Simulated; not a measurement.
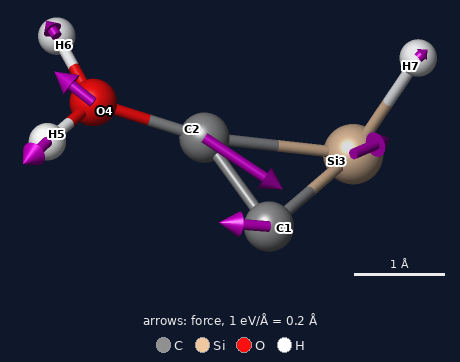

Starting geometry of C₂H₃OSi (charge −1) with the computed forces as purple arrows. Style: ball-and-stick. Shown at a tilt.



All numbers below come from RKS PBE-D4/def2-SVPD.

Input
```yaml
crystal:
  periodic: [false, false, false]
  atoms:
    - {symbol: C, position_ang: [-0.216723, -1.389198, -0.267398]}
    - {symbol: C, position_ang: [0.022852, -0.069153, -0.211235]}
    - {symbol: Si, position_ang: [1.581987, -1.061453, -0.377582]}
    - {symbol: O, position_ang: [-0.855685, 0.935348, -0.121867]}
    - {symbol: H, position_ang: [-1.810973, 0.770905, -0.086048]}
    - {symbol: H, position_ang: [-0.546035, 1.853930, -0.086894]}
    - {symbol: H, position_ang: [1.906538, -1.127775, 1.142486]}
basis:
  gaussian: {orbitals: def2-SVPD}
total_charge: -1
hamiltonian: {xc: pbe, dispersion: d4}
relax: {f_tol: 0.03, max_steps: 250}
```

Launched with:
```bash
dft run in.yaml --threads 2 --pin off --events-out ev --progress --plain --max-ram 4352MiB
```

### What follows when this structure is relaxed?

It isn't relaxed: the largest force vector, on C2, is 5.27 eV/Å. The final displacements follow the starting forces only in part (cosine between the two patterns 0.46). O4 moves most after the best rigid fit: 1.59 Å. By element the largest moves are O 1.59 Å, Si 1.41 Å, H 1.34 Å, C 1.22 Å. Near-neighbour distances that change, for instance: C2–O4 1.337 → 4.068 Å, C1–Si3 1.832 → 3.059 Å, C1–C2 1.343 → 1.274 Å, O4–H5 0.970 → 1.033 Å. Bonds break: C1–Si3 (1.83 → 3.06 Å), C2–O4 (1.34 → 4.07 Å). Bond angles that change, for instance: C1–C2–Si3 67.7° → 169.2°, H5–O4–H6 118.3° → 101.8°. After 33 accepted moves (38 points after the start) the energy has fallen by 94.8 kcal/mol. The largest force component goes from 4.9 to 0.021 eV/Å. The line search rejected the trial steps at points 13, 16, 22, 32, 34 of the run, counted from 0. The forces were under the threshold at step 31 (counted from 0), but the run went on from there. The run took 65 s on 2 threads of Arm Neoverse V1, on a shared host.
